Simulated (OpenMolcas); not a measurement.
**C3H4AlF (SMILES C#[C][Al]([CH3])[F]): methods side by side**

C3H4AlF has 9 atoms, charge 0, and is taken as a singlet. SMILES: `C#[C][Al]([CH3])[F]`. The shape is that of a PBE0-D4/def2-TZVP optimisation.

```jsonl
{"atom": "C", "x (Å)": "0.2148", "y (Å)": "2.7699", "z (Å)": "0.3442"}
{"atom": "C", "x (Å)": "0.3055", "y (Å)": "1.6313", "z (Å)": "-0.0550"}
{"atom": "Al", "x (Å)": "0.4066", "y (Å)": "-0.1783", "z (Å)": "-0.6266"}
{"atom": "C", "x (Å)": "-0.4384", "y (Å)": "-1.6622", "z (Å)": "0.2741"}
{"atom": "F", "x (Å)": "1.2862", "y (Å)": "-0.4603", "z (Å)": "-1.9934"}
{"atom": "H", "x (Å)": "0.1392", "y (Å)": "3.7762", "z (Å)": "0.6904"}
{"atom": "H", "x (Å)": "-1.1596", "y (Å)": "-2.1569", "z (Å)": "-0.3836"}
{"atom": "H", "x (Å)": "0.2989", "y (Å)": "-2.4198", "z (Å)": "0.5557"}
{"atom": "H", "x (Å)": "-0.9646", "y (Å)": "-1.3461", "z (Å)": "1.1773"}
```

Each level gives the HOMO–LUMO gap (eV). The values are calculated.

```csv
level,kind,program,value (eV),CPU time
HF/cc-pVDZ,Hartree–Fock,OpenMolcas,12.78,19 s
PBE/cc-pVDZ,GGA,OpenMolcas,5.02,63 s
revPBE/cc-pVDZ,GGA,OpenMolcas,5.05,63 s
M06-L/cc-pVDZ,meta-GGA,OpenMolcas,5.57,61 s
B3LYP/cc-pVDZ,global hybrid,OpenMolcas,6.59,59 s
BHLYP/cc-pVDZ,global hybrid,OpenMolcas,8.97,50 s
M06-2X/cc-pVDZ,hybrid meta-GGA,OpenMolcas,8.94,60 s
B2PLYP/cc-pVDZ,double hybrid,OpenMolcas,9.19,39 s
```

The values span 5.02 to 12.78 eV. Orbital gaps aren't excitation energies, and those of double hybrids come from the SCF part alone; they tend to grow with the share of exact exchange. Times are those of the runs behind each value, whatever else they computed, on shared processors: orders of magnitude only.

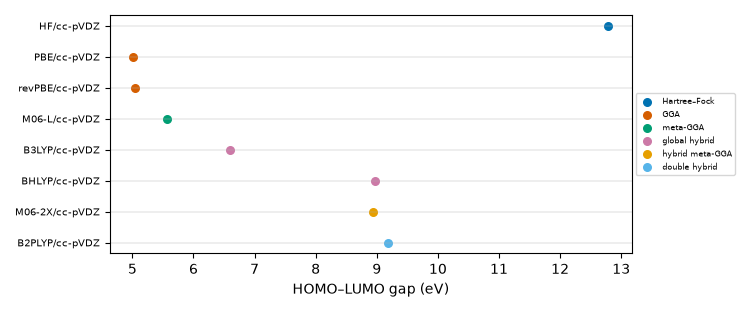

The values of the table, level by level.

Hardware used for the timed runs behind this: one thread of AMD EPYC 7R43 (Zen 3). The hosts were shared with other jobs.
